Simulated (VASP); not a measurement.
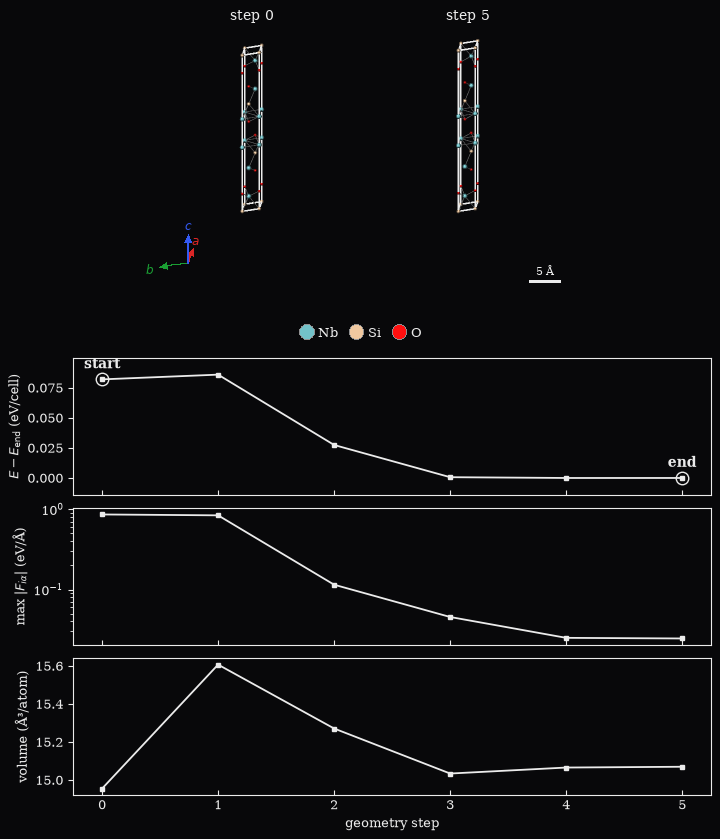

First and last geometry of a relaxation of solid Nb2SiO2 (a generated structure, set up in R-3m), with the history of the run. The picture is a ball-and-stick view of the conventional cell (3 times the calculation's cell), seen from a free direction. Lengths and directions refer to the drawn axes.

The run lets cell and atoms move.

Computed with Kohn-Sham DFT of a periodic cell, PBE, VASP PAW PBE potentials, recommended in VASP.

Input file:
```
SYSTEM = Nb2SiO2
  ALGO = Normal
  EDIFF = 1E-6
  EDIFFG = -0.01
  ENCUT = 520
  GGA = PE
  IBRION = 2
  ISIF = 3
  ISMEAR = 0
  KPAR = 4
  LASPH = .True.
  LCHARG = .False.
  LREAL = .False.
  LWAVE = .False.
  NELM = 120
  NSW = 90
  PREC = Accurate
  SIGMA = 0.1
```

Launched with:
```bash
cat potpaw_PBE.64/Nb_sv/POTCAR potpaw_PBE.64/Si/POTCAR potpaw_PBE.64/O/POTCAR > POTCAR
mpirun -np 4 vasp_std > vasp.out
```

Question: Read the history and describe the run.

Answer: The run was cut off at its time limit before the relaxation converged, so the last structure is only a point on the way. The energy falls by 82.0 meV per cell of the calculation in 5 geometry steps. The largest force component goes from 0.86 to 0.025 eV/Å. The pressure goes from 3.21 to −0.30 GPa. The largest moves relative to the cell, 0.031 Å, are those of O atoms. By element the largest moves are O 0.031 Å, Nb 0.013 Å. Si stays in place. The volume changes by +0.8 %, with a = b 3.036 → 3.003 Å (−1.1 %), c 28.104 → 28.951 Å (+3.0 %). Near-neighbour distances that change, for instance: Nb–Nb 3.036 → 3.003 Å, Nb–Si 2.762 → 2.790 Å, Nb–O 2.039 → 2.062 Å. Bond angles that change, for instance: Nb–O–Nb 96.2° → 93.5°. The space group stays R-3m (No. 166). At step 1 the optimiser overshot: the energy rose above the start, and later steps came back.

```json
{"step": "0", "E − E(0), meV/atom": "0.00", "largest force component, eV/Å": "0.8617", "pressure, GPa": "3.21", "volume, Å³/atom": "14.955"}
{"step": "1", "E − E(0), meV/atom": "0.79", "largest force component, eV/Å": "0.8401", "pressure, GPa": "-7.27", "volume, Å³/atom": "15.607"}
{"step": "2", "E − E(0), meV/atom": "-10.91", "largest force component, eV/Å": "0.1148", "pressure, GPa": "-2.25", "volume, Å³/atom": "15.271"}
{"step": "3", "E − E(0), meV/atom": "-16.27", "largest force component, eV/Å": "0.0454", "pressure, GPa": "0.07", "volume, Å³/atom": "15.034"}
{"step": "4", "E − E(0), meV/atom": "-16.40", "largest force component, eV/Å": "0.0250", "pressure, GPa": "-0.26", "volume, Å³/atom": "15.066"}
{"step": "5", "E − E(0), meV/atom": "-16.40", "largest force component, eV/Å": "0.0245", "pressure, GPa": "-0.30", "volume, Å³/atom": "15.070"}
```

Time and hardware: the PBE cell relaxation behind this (5 atoms in its input) was stopped at its time limit after 67 min of wall time on 4 MPI ranks of Intel Xeon Platinum 8259CL (Skylake/Cascade Lake). The host was shared with other jobs, which can slow a run.
